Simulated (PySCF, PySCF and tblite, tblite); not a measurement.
# C₄H₄O₂: conformers and averaged spectra

Which conformers does C₄H₄O₂ (`O=C=CCC=O`) populate, and what do their averaged NMR parameters look like?

Computed with tblite 0.8.0 (tight binding) and PySCF 2.14.0 (DFT, with response routines of our own); each step states its level. Atoms count from 0 throughout.

### 1 The molecule as given

10 atoms, charge 0, multiplicity 1; geometry from: MMFF94s geometry.

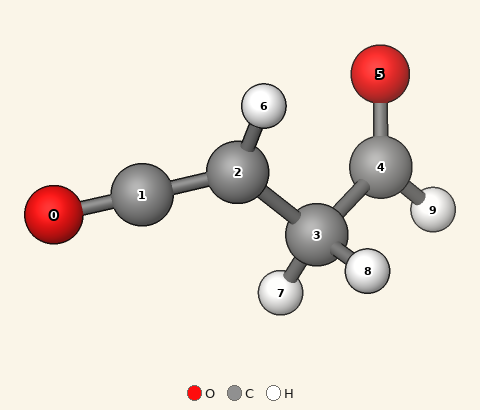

The starting geometry (oxygen red, carbon grey, hydrogen white), atoms numbered.

### 2 GFN2-xTB relaxation, conformer 1

What the job is given:

```
{"job": {"xc": "GFN2-xTB", "basis": "xTB", "kind": "relax"}, "charge": 0, "multiplicity": 1}
O      3.141100    -0.103300     0.000500
C      1.999500     0.079500     0.267200
C      0.763500     0.273800     0.566300
C     -0.340200     0.361500    -0.460600
C     -1.479000    -0.588300    -0.108800
O     -1.601400    -1.193100     0.941600
H      0.486900     0.395500     1.604800
H      0.032400     0.091000    -1.445200
H     -0.739400     1.366700    -0.492900
H     -2.254400    -0.678600    -0.895400
```

Run with:

```console
$ OMP_NUM_THREADS=1 python ens_run.py task.json out
```

One launch serves the whole session.

What it wrote:

```text
step      E/eV     max force
  0    -507.81417    2.431
  1    -507.71557    6.697
  2    -507.86619    0.900
  3    -507.86389    1.157
  4    -507.87385    0.154
  5    -507.87492    0.132
  6    -507.87716    0.182
  7    -507.87794    0.122
  8    -507.87873    0.081
  9    -507.87920    0.066
 10    -507.87943    0.051
 11    -507.87953    0.024
 12    -507.87953    0.024
 13    -507.87957    0.021
 14    -507.87967    0.056
 15    -507.87971    0.052
 16    -507.87974    0.065
 17    -507.87980    0.030
 18    -507.87987    0.018
 19    -507.87990    0.024
 20    -507.88003    0.037
 21    -507.88018    0.038
 22    -507.88036    0.034
 23    -507.88046    0.024
 24    -507.88053    0.025
 25    -507.88062    0.026
 26    -507.88073    0.031
 27    -507.88086    0.038
 28    -507.88096    0.031
 29    -507.88102    0.017
 30    -507.88105    0.013
 31    -507.88106    0.009
 32    -507.88108    0.011
 33    -507.88109    0.010
 34    -507.88110    0.009
 35    -507.88111    0.007
 36    -507.88112    0.009
 37    -507.88113    0.009
 38    -507.88115    0.012
 39    -507.88117    0.014
 40    -507.88118    0.011
 41    -507.88120    0.009
 42    -507.88121    0.009
 43    -507.88122    0.009
 44    -507.88123    0.008
 45    -507.88124    0.009
 46    -507.88124    0.006
 47    -507.88124    0.004
 48    -507.88125    0.004
 49    -507.88125    0.004
```

Relaxing gained 0.067 eV and moved the atoms by 0.05 Å on average (rms).

**GFN2-xTB relaxation, conformer 2**

What the job is given:

```
{"job": {"xc": "GFN2-xTB", "basis": "xTB", "kind": "relax"}, "charge": 0, "multiplicity": 1}
O      2.924700    -0.566200    -0.626200
C      1.924900    -0.038200    -0.268000
C      0.837700     0.510600     0.148200
C     -0.383500    -0.229900     0.576800
C     -1.446400    -0.103500    -0.467700
O     -2.131700     0.908600    -0.622000
H      0.769200     1.601100     0.125000
H     -0.761700     0.182900     1.526300
H     -0.177500    -1.304600     0.749300
H     -1.546700    -0.956100    -1.164300
```

What it wrote:

```text
step      E/eV     max force
  0    -507.72476    2.771
  1    -507.61287    7.136
  2    -507.81221    1.656
  3    -507.80352    1.721
  4    -507.82678    0.111
  5    -507.82766    0.094
  6    -507.82965    0.142
  7    -507.83018    0.089
  8    -507.83063    0.084
  9    -507.83107    0.085
 10    -507.83154    0.100
 11    -507.83203    0.093
 12    -507.83279    0.146
 13    -507.83417    0.230
 14    -507.83638    0.287
 15    -507.83894    0.215
 16    -507.84101    0.129
 17    -507.84227    0.125
 18    -507.84362    0.183
 19    -507.84517    0.190
 20    -507.84633    0.133
 21    -507.84705    0.076
 22    -507.84762    0.086
 23    -507.84828    0.165
 24    -507.84904    0.131
 25    -507.84998    0.093
 26    -507.85091    0.115
 27    -507.85200    0.171
 28    -507.85386    0.225
 29    -507.85626    0.286
 30    -507.85902    0.284
 31    -507.86165    0.192
 32    -507.86345    0.296
 33    -507.86068    0.578
 34    -507.86572    0.141
 35    -507.86646    0.115
 36    -507.86776    0.193
 37    -507.86857    0.101
 38    -507.86951    0.209
 39    -507.87022    0.050
 40    -507.87047    0.098
 41    -507.87071    0.067
 42    -507.87125    0.040
 43    -507.87125    0.040
 44    -507.87131    0.033
 45    -507.87138    0.070
 46    -507.87142    0.045
 47    -507.87148    0.044
 48    -507.87158    0.033
 49    -507.87168    0.034
 50    -507.87175    0.028
 51    -507.87182    0.027
 52    -507.87188    0.026
 53    -507.87196    0.032
 54    -507.87204    0.029
 55    -507.87211    0.026
 56    -507.87216    0.021
 57    -507.87220    0.026
 58    -507.87225    0.025
 59    -507.87228    0.017
 60    -507.87231    0.012
 61    -507.87232    0.012
 62    -507.87234    0.014
 63    -507.87237    0.014
 64    -507.87239    0.015
 65    -507.87243    0.019
 66    -507.87249    0.024
 67    -507.87258    0.035
 68    -507.87271    0.039
 69    -507.87284    0.039
 70    -507.87297    0.039
 71    -507.87312    0.037
 72    -507.87330    0.052
 73    -507.87356    0.071
 74    -507.87387    0.080
 75    -507.87416    0.053
 76    -507.87429    0.118
 77    -507.87406    0.186
 78    -507.87445    0.024
 79    -507.87450    0.020
 80    -507.87466    0.044
 81    -507.87471    0.028
 82    -507.87479    0.032
 83    -507.87488    0.030
 84    -507.87499    0.046
 85    -507.87509    0.051
 86    -507.87514    0.028
 87    -507.87520    0.016
 88    -507.87524    0.019
 89    -507.87529    0.015
 90    -507.87534    0.019
 91    -507.87538    0.019
 92    -507.87541    0.015
 93    -507.87543    0.012
 94    -507.87546    0.018
 95    -507.87548    0.014
 96    -507.87549    0.015
 97    -507.87549    0.005
 98    -507.87549    0.003
```

Relaxing gained 0.151 eV and moved the atoms by 0.41 Å on average (rms).

### 3 DFT optimisation, conformer 1: PBE0-D3(BJ)/def2-SVP

What the job is given:

```
{"job": {"kind": "geom", "xc": "PBE0", "basis": "def2-SVP", "d3": "d3bj", "grid": 1, "maxiter": 40}, "charge": 0, "multiplicity": 1}
O      3.142255    -0.072752     0.032237
C      2.015472     0.082088     0.277967
C      0.771198     0.292781     0.556771
C     -0.337642     0.330757    -0.458908
C     -1.479699    -0.579482    -0.090507
O     -1.566058    -1.227082     0.910968
H      0.477512     0.365516     1.591770
H      0.025034     0.053881    -1.450678
H     -0.755134     1.342245    -0.538328
H     -2.284054    -0.583299    -0.853820
```

What it wrote:

```text
step   0  E = -304.66471069  max force = 0.030727
step   1  E = -304.66655029  max force = 0.002995
step   2  E = -304.66660971  max force = 0.000730
step   3  E = -304.66662304  max force = 0.002051
step   4  E = -304.66666298  max force = 0.002484
step   5  E = -304.66670203  max force = 0.001492
step   6  E = -304.66679272  max force = 0.001491
step   7  E = -304.66689374  max force = 0.002126
step   8  E = -304.66702454  max force = 0.002358
step   9  E = -304.66711581  max force = 0.001522
step  10  E = -304.66716004  max force = 0.001053
step  11  E = -304.66717382  max force = 0.000522
step  12  E = -304.66717702  max force = 0.000163
optimisation converged
```

Wall time 38 s (1 thread of AMD EPYC 7B13, shared host); peak memory 0.43 GiB.

Relaxing gained 0.067 eV and moved the atoms by 0.45 Å on average (rms).

### 4 DFT optimisation, conformer 2: PBE0-D3(BJ)/def2-SVP

What the job is given:

```
{"job": {"kind": "geom", "xc": "PBE0", "basis": "def2-SVP", "d3": "d3bj", "grid": 1, "maxiter": 40}, "charge": 0, "multiplicity": 1}
O      2.870176    -0.784371    -0.557836
C      1.925080    -0.180037    -0.253334
C      0.881961     0.496724     0.106226
C     -0.400511    -0.128492     0.591829
C     -1.470393    -0.063543    -0.471188
O     -2.609522     0.247894    -0.280974
H      0.905365     1.569592     0.009336
H     -0.756247     0.369366     1.495960
H     -0.235050    -1.185328     0.816894
H     -1.101976    -0.337151    -1.479441
```

What it wrote:

```text
step   0  E = -304.66360813  max force = 0.028708
step   1  E = -304.66517603  max force = 0.002433
step   2  E = -304.66519231  max force = 0.001265
step   3  E = -304.66517875  max force = 0.002586
step   4  E = -304.66520668  max force = 0.001092
step   5  E = -304.66521512  max force = 0.000310
optimisation converged
```

Run time: 17 s. Hardware: 1 thread of AMD EPYC 7B13, shared host; peak memory 0.43 GiB.

Relaxing gained 0.044 eV and moved the atoms by 0.06 Å on average (rms).

### 5 Shieldings, conformer 1: PBE0/pcSseg-1

What the job is given:

```
{"job": {"xc": "PBE0", "basis": "pcSseg-1", "kind": "nmr", "pop": true}, "charge": 0, "multiplicity": 1}
O      3.109724     0.667551     0.843122
C      1.991375     0.354455     0.783189
C      0.727404    -0.002921     0.724440
C     -0.183445     0.234700    -0.441019
C     -1.545427    -0.360220    -0.202746
O     -1.871680    -0.946730     0.791869
H      0.314162    -0.519730     1.598023
H      0.189161    -0.199196    -1.388588
H     -0.346769     1.307283    -0.663060
H     -2.264973    -0.211662    -1.047872
```

What it wrote:

```text
coarse grid: 9000 points
cycle   1  E = -304.6245086297  dE =  1.042e+00  |g| = 9.410e-01  |ddm| = 2.992e+00
cycle   2  E = -304.0068764537  dE =  6.176e-01  |g| = 2.030e+00  |ddm| = 2.840e+00
cycle   3  E = -304.7901537833  dE = -7.833e-01  |g| = 1.830e-01  |ddm| = 2.220e+00
cycle   4  E = -304.7958807422  dE = -5.727e-03  |g| = 1.078e-01  |ddm| = 2.102e-01
cycle   5  E = -304.7985093935  dE = -2.629e-03  |g| = 3.376e-02  |ddm| = 9.747e-02
cycle   6  E = -304.7987069895  dE = -1.976e-04  |g| = 1.198e-02  |ddm| = 3.313e-02
cycle   7  E = -304.7987323904  dE = -2.540e-05  |g| = 2.839e-03  |ddm| = 8.263e-03
cycle   8  E = -304.7987341235  dE = -1.733e-06  |g| = 5.593e-04  |ddm| = 2.926e-03
final grid: 88736 points
cycle   9  E = -304.8563351795  dE =  8.065e-06  |g| = 1.442e-02  |ddm| = 2.168e-02
cycle  10  E = -304.8561901691  dE =  1.450e-04  |g| = 3.112e-02  |ddm| = 3.070e-02
cycle  11  E = -304.8563733411  dE = -1.832e-04  |g| = 1.340e-03  |ddm| = 2.227e-02
cycle  12  E = -304.8563737257  dE = -3.846e-07  |g| = 4.405e-04  |ddm| = 1.237e-03
cycle  13  E = -304.8563737590  dE = -3.328e-08  |g| = 1.478e-04  |ddm| = 4.686e-04
cycle  14  E = -304.8563737631  dE = -4.103e-09  |g| = 3.876e-05  |ddm| = 1.122e-04
cycle  15  E = -304.8563737634  dE = -2.779e-10  |g| = 1.200e-05  |ddm| = 3.180e-05
converged SCF energy = -304.8563737634

GIAO shielding tensors (ppm)
atom      isotropic    diamagn.    paramagn.     s11        s22        s33       span
  0 O      -48.811     401.095    -449.906   -227.154    -61.807    142.530    369.684
  1 C      -17.581     259.393    -276.974   -107.027    -56.973    111.256    218.283
  2 C      179.494     257.988     -78.494    142.280    178.880    217.324     75.044
  3 C      145.481     250.261    -104.780    114.080    140.360    182.003     67.924
  4 C      -12.396     246.867    -259.263   -111.468    -24.117     98.397    209.865
  5 O     -340.996     400.045    -741.041   -942.748   -458.227    377.986   1320.734
  6 H       27.277      29.406      -2.129     22.330     28.015     31.486      9.156
  7 H       27.862      29.880      -2.018     23.243     27.383     32.960      9.718
  8 H       27.845      29.599      -1.754     23.152     27.305     33.079      9.927
  9 H       21.658      26.593      -4.935     19.785     20.080     25.110      5.326
```

Wall time 7.6 s (1 thread of AMD EPYC 7B13, shared host); peak memory 0.6 GiB.

Key values: HOMO -6.88 eV, LUMO -1.04 eV; dipole 2.57 D.

### 6 Shieldings, conformer 2: PBE0/pcSseg-1

What the job is given:

```
{"job": {"xc": "PBE0", "basis": "pcSseg-1", "kind": "nmr", "pop": false}, "charge": 0, "multiplicity": 1}
O      2.966088    -0.658326    -0.413643
C      1.992914    -0.073555    -0.171665
C      0.890318     0.589704     0.116896
C     -0.382870    -0.061131     0.582769
C     -1.475746     0.010625    -0.462580
O     -2.604093     0.345913    -0.233613
H      0.941116     1.674407    -0.014750
H     -0.764646     0.398230     1.508070
H     -0.210424    -1.130874     0.795105
H     -1.143461    -0.275596    -1.496105
```

What it wrote:

```text
coarse grid: 9000 points
cycle   1  E = -304.6222867141  dE =  1.025e+00  |g| = 9.447e-01  |ddm| = 2.917e+00
cycle   2  E = -303.9707711388  dE =  6.515e-01  |g| = 2.078e+00  |ddm| = 2.407e+00
cycle   3  E = -304.7871949916  dE = -8.164e-01  |g| = 2.019e-01  |ddm| = 1.875e+00
cycle   4  E = -304.7945935371  dE = -7.399e-03  |g| = 1.124e-01  |ddm| = 2.258e-01
cycle   5  E = -304.7974338057  dE = -2.840e-03  |g| = 3.435e-02  |ddm| = 9.641e-02
cycle   6  E = -304.7976383190  dE = -2.045e-04  |g| = 1.175e-02  |ddm| = 2.858e-02
cycle   7  E = -304.7976629667  dE = -2.465e-05  |g| = 2.996e-03  |ddm| = 8.048e-03
cycle   8  E = -304.7976648661  dE = -1.899e-06  |g| = 5.203e-04  |ddm| = 2.754e-03
final grid: 88736 points
cycle   9  E = -304.8548351581  dE =  7.555e-06  |g| = 1.454e-02  |ddm| = 1.785e-02
cycle  10  E = -304.8546805413  dE =  1.546e-04  |g| = 3.189e-02  |ddm| = 2.800e-02
cycle  11  E = -304.8548743184  dE = -1.938e-04  |g| = 1.392e-03  |ddm| = 2.051e-02
cycle  12  E = -304.8548747366  dE = -4.182e-07  |g| = 4.270e-04  |ddm| = 1.227e-03
cycle  13  E = -304.8548747663  dE = -2.969e-08  |g| = 1.673e-04  |ddm| = 3.724e-04
cycle  14  E = -304.8548747716  dE = -5.281e-09  |g| = 3.630e-05  |ddm| = 1.167e-04
cycle  15  E = -304.8548747718  dE = -2.342e-10  |g| = 1.304e-05  |ddm| = 3.037e-05
converged SCF energy = -304.8548747718

GIAO shielding tensors (ppm)
atom      isotropic    diamagn.    paramagn.     s11        s22        s33       span
  0 O      -44.527     400.795    -445.322   -219.472    -52.532    138.422    357.893
  1 C      -14.825     259.972    -274.798    -99.990    -61.101    116.615    216.605
  2 C      174.042     257.890     -83.849    144.592    170.546    206.987     62.395
  3 C      147.125     247.289    -100.164    127.331    134.096    179.948     52.617
  4 C      -18.233     249.284    -267.517   -108.696    -23.875     77.874    186.570
  5 O     -370.704     395.934    -766.639   -978.295   -455.665    321.847   1300.142
  6 H       28.448      28.949      -0.501     23.849     28.128     33.367      9.519
  7 H       28.610      29.287      -0.677     23.973     27.904     33.954      9.981
  8 H       28.779      29.663      -0.884     25.233     27.993     33.110      7.878
  9 H       21.755      28.177      -6.422     19.961     20.720     24.585      4.625
```

Wall time 6.2 s (1 thread of AMD EPYC 7B13, shared host); peak memory 0.6 GiB.

Key values: HOMO -7.08 eV, LUMO -1.40 eV; dipole 1.33 D.

### 7 Averages: properties at PBE0/pcSseg-1

What the job is given:

```
{"job": {"study": "conf", "smiles": "O=C=CCC=O", "search": {"seed": 6970, "n_embed": 90, "ff_keep": 18, "window": 2.5, "nmax": 6, "temps": [150, 273.15, 298.15, 400, 800], "t_ref": 298.15, "order": 0.0005, "w0": 200.0, "geom": true}, "level": {"nmr": {"xc": "PBE0", "basis": "pcSseg-1"}}, "kind": "conf"}, "charge": 0, "multiplicity": 1}
O      3.109724     0.667551     0.843122
C      1.991375     0.354455     0.783189
C      0.727404    -0.002921     0.724440
C     -0.183445     0.234700    -0.441019
C     -1.545427    -0.360220    -0.202746
O     -1.871680    -0.946730     0.791869
H      0.314162    -0.519730     1.598023
H      0.189161    -0.199196    -1.388588
H     -0.346769     1.307283    -0.663060
H     -2.264973    -0.211662    -1.047872
```

What it wrote:

```text
conformer  sym    E(xTB)   E(DFT)   G(298.15 K)  weight  dipole/D
    1     Cs      0.000    0.000    0.000   0.7736    2.574
    2     C1      0.133    0.936    0.728   0.2264    1.326

mean shielding (ppm) by class
class atoms           150 K   273.15 K   298.15 K      400 K      800 K
  0 O  0             -48.62    -47.964    -47.841    -47.434     -46.71
  1 C  1            -17.459    -17.037    -16.957    -16.696     -16.23
  2 C  2            179.252    178.417     178.26    177.742    176.821
  3 C  3            145.554    145.806    145.853    146.009    146.287
  4 C  4            -12.656     -13.55    -13.717    -14.272    -15.258
  5 O  5            -342.32   -346.868   -347.722   -350.545   -355.564
  6 H  6             27.329     27.508     27.542     27.653     27.851
  7 H  7,8           27.891      28.02     28.044     28.124     28.266
  8 H  9             21.663     21.677      21.68      21.69     21.706
```

Wall time 15 s (1 thread of AMD EPYC 7B13, shared host). This counts the runs that the step sums up.

The search (ETKDG and KDG, MMFF94s, GFN2-xTB) embedded 90 structures, kept 2 distinct ones after the force field and 2 after xTB; 2 were carried on (window 2.5 kcal/mol at the search's own energies). Energies: PBE0/pcSseg-1 with D3(BJ).

The conformers at 298 K:

```
no.  group  mirror pair  ΔE xTB  ΔE DFT    ΔG  weight (%)  μ (D)  C1–C2–C3–C4 (°)  C2–C3–C4–O5 (°)      A, B, C (GHz)
  1     Cs           no    0.00    0.00  0.00        77.4   2.57              177                0  16.26, 1.60, 1.47
  2     C1          yes    0.13    0.94  0.73        22.6   1.33             -110             -133  18.33, 1.45, 1.42
```

Energies in kcal/mol. ΔG holds xTB vibrations and rotation, symmetry numbers and mirror pairs.

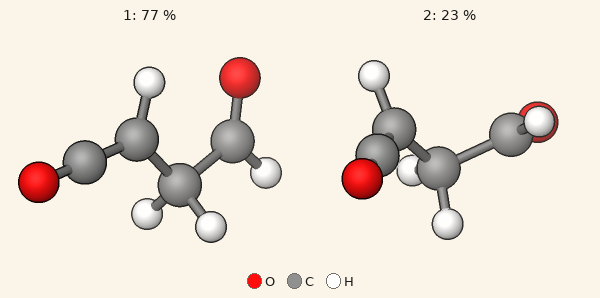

Conformers, most populated first.

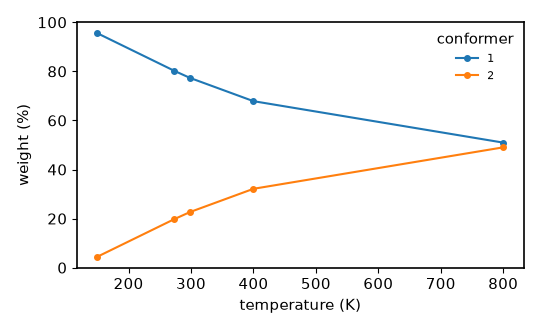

Weights against temperature.

Other ways of weighting, at the same temperature:

```
                      scheme    1   2  mean μ (D)
             DFT free energy   77  23        2.29
DFT energy, symmetry counted   71  29        2.21
            DFT energy alone   83  17        2.36
xTB energy, symmetry counted   38  62        1.81
             xTB free energy   47  53        1.91
       lowest conformer only  100   0        2.57
               equal weights   50  50        1.95
```

Shifts against references run at the same level (17O H2O 334.6, 1H TMS 31.27, 13C TMS 184.4 ppm of shielding), by class of atoms, at 298 K:

```
 atoms                                environment  no. 1  no. 2  average
    C1                 central carbon of a ketene  202.0  199.2    201.4
    C4                   aldehyde carbonyl carbon  196.8  202.6    198.1
    C3                    sp3 CH2 α to a carbonyl   38.9   37.3     38.6
    C2                terminal carbon of a ketene    4.9   10.4      6.1
    H9    hydrogen on an aldehyde carbonyl carbon   9.61   9.51     9.59
    H6  hydrogen on a terminal carbon of a ketene   3.99   2.82     3.72
H7, H8     hydrogen on an sp3 CH2 α to a carbonyl   3.41   2.57     3.22
    O5                            aldehyde oxygen  675.6  705.3    682.3
    O0                            carbonyl oxygen  383.4  379.1    382.4
```

Effective distances for nuclear Overhauser effects, ⟨r⁻⁶⟩^(−1/6) over all pairs of two classes (Å): H7···H9 2.53; H6···H7 2.94; H6···H9 3.55.

### 8 Shieldings, conformer 1: B97-2/pcSseg-1

What the job is given:

```
{"job": {"xc": "B97-2", "basis": "pcSseg-1", "kind": "nmr", "pop": false}, "charge": 0, "multiplicity": 1}
O      3.109724     0.667551     0.843122
C      1.991375     0.354455     0.783189
C      0.727404    -0.002921     0.724440
C     -0.183445     0.234700    -0.441019
C     -1.545427    -0.360220    -0.202746
O     -1.871680    -0.946730     0.791869
H      0.314162    -0.519730     1.598023
H      0.189161    -0.199196    -1.388588
H     -0.346769     1.307283    -0.663060
H     -2.264973    -0.211662    -1.047872
```

What it wrote:

```text
coarse grid: 9000 points
cycle   1  E = -304.8510555827  dE =  1.028e+00  |g| = 9.766e-01  |ddm| = 3.000e+00
cycle   2  E = -304.1121450515  dE =  7.389e-01  |g| = 2.167e+00  |ddm| = 3.058e+00
cycle   3  E = -305.0270744829  dE = -9.149e-01  |g| = 2.055e-01  |ddm| = 2.443e+00
cycle   4  E = -305.0342408311  dE = -7.166e-03  |g| = 1.246e-01  |ddm| = 2.439e-01
cycle   5  E = -305.0377813610  dE = -3.541e-03  |g| = 3.962e-02  |ddm| = 1.138e-01
cycle   6  E = -305.0380579620  dE = -2.766e-04  |g| = 1.429e-02  |ddm| = 3.882e-02
cycle   7  E = -305.0380944544  dE = -3.649e-05  |g| = 3.320e-03  |ddm| = 9.943e-03
cycle   8  E = -305.0380969113  dE = -2.457e-06  |g| = 5.883e-04  |ddm| = 3.318e-03
final grid: 88736 points
cycle   9  E = -305.0940050828  dE = -3.488e-05  |g| = 5.923e-03  |ddm| = 2.435e-02
cycle  10  E = -305.0939857852  dE =  1.930e-05  |g| = 1.179e-02  |ddm| = 1.294e-02
cycle  11  E = -305.0940107041  dE = -2.492e-05  |g| = 1.190e-03  |ddm| = 9.119e-03
cycle  12  E = -305.0940110166  dE = -3.126e-07  |g| = 3.726e-04  |ddm| = 1.085e-03
cycle  13  E = -305.0940110440  dE = -2.733e-08  |g| = 1.496e-04  |ddm| = 4.147e-04
cycle  14  E = -305.0940110481  dE = -4.119e-09  |g| = 5.431e-05  |ddm| = 1.198e-04
cycle  15  E = -305.0940110486  dE = -5.233e-10  |g| = 1.236e-05  |ddm| = 4.113e-05
converged SCF energy = -305.0940110486

GIAO shielding tensors (ppm)
atom      isotropic    diamagn.    paramagn.     s11        s22        s33       span
  0 O      -40.662     401.097    -441.759   -215.794    -50.124    143.933    359.728
  1 C      -15.022     259.707    -274.730   -102.182    -53.563    110.679    212.861
  2 C      178.619     257.842     -79.223    142.640    177.943    215.274     72.634
  3 C      145.196     250.259    -105.063    115.324    139.790    180.475     65.151
  4 C       -9.005     247.094    -256.099   -106.525    -18.276     97.786    204.311
  5 O     -320.994     400.082    -721.076   -897.310   -440.869    375.197   1272.507
  6 H       27.419      29.608      -2.189     22.485     28.250     31.521      9.036
  7 H       27.980      30.010      -2.030     23.436     27.474     33.030      9.594
  8 H       27.962      29.711      -1.749     23.344     27.396     33.146      9.802
  9 H       21.818      26.715      -4.897     19.975     20.256     25.224      5.249
```

Wall time 6.1 s (1 thread of AMD EPYC 7B13, shared host); peak memory 0.6 GiB.

This run: HOMO -6.63 eV, LUMO -1.13 eV; dipole 2.56 D.

(Continued in part 2 of 2.)
